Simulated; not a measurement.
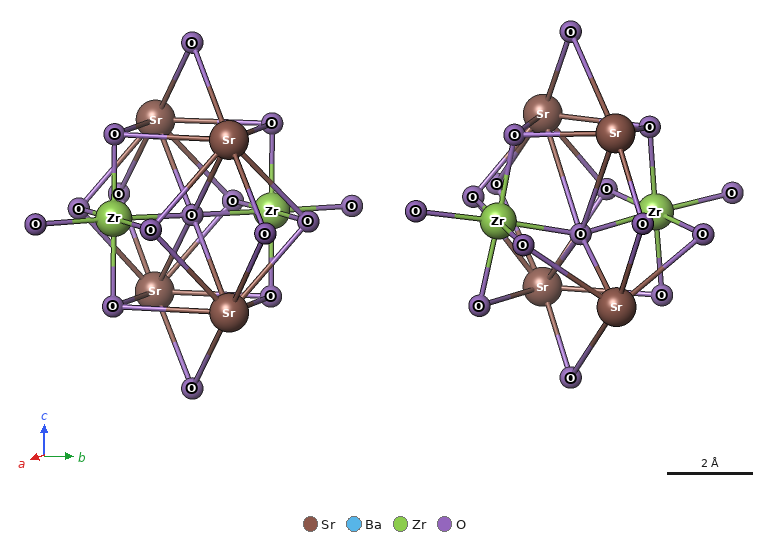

Two geometries of a defect cell of composition Sr$_{7}$BaZr$_{8}$O$_{24}$ (cell charge −1), drawn at one scale. One is the start of a relaxation, the other its converged end. A ball-and-stick model of the atoms within 4.2 Å of the atom that moves most (axes of the larger cell on standard axes (2 times the calculation's cell)), seen slightly off an axis.

All numbers below come from DFT, PBEsol, PAW, plane waves. (plane-wave cutoff 420 eV; k-point mesh 1 × 1 × 1; mesh shifted by (0.25, 0.25, 0.25); collinear spin; atoms relaxed in a fixed cell; force threshold 0.03 eV/Å; at most 80 steps)

Which geometry has the lower energy?

Answer. The right one is the relaxed one. The atoms of the start lie slightly off their symmetric places, so part of the fall in energy undoes that. An O atom moves most: 0.49 Å along [1 1 −3]. By element the largest moves are O 0.49 Å, Sr 0.25 Å, Ba 0.17 Å, Zr 0.06 Å. The lattice vectors keep their values. Among the contacts that change: O–Sr 2.907 → 3.508 Å, O–Sr 2.882 → 3.475 Å, O–Sr 2.920 → 3.468 Å, O–Sr 2.893 → 3.387 Å. Among the angles between lasting bonds that change: Zr–O–Zr 178.8° → 155.2°, Sr–O–Sr 89.5° → 108.2°, Sr–O–Zr 89.4° → 101.1°. After 12 geometry steps the energy has fallen by 2.236 eV per cell of the calculation. Largest force component: 1.3 eV/Å at the start, 0.021 eV/Å at the end.

Limits of the set-up: the periodic images lie only 8.3 Å apart, so the values are limited by the cell's size; the cell is charged, on a uniform background, and energies carry no finite-size correction.

Cost: the PBEsol relaxation behind this (40 atoms in its input) needed 14 s of wall time on one NVIDIA GB300 GPU, with 8 threads of Arm Neoverse V2. The command was `dft run in.yaml --threads 8 --pin off --max-ram 118750MiB --runs-dir r --events-out ev --progress --plain --backend cuda --devices 0,`. The host was shared, so the time is rough. The program was a development build.
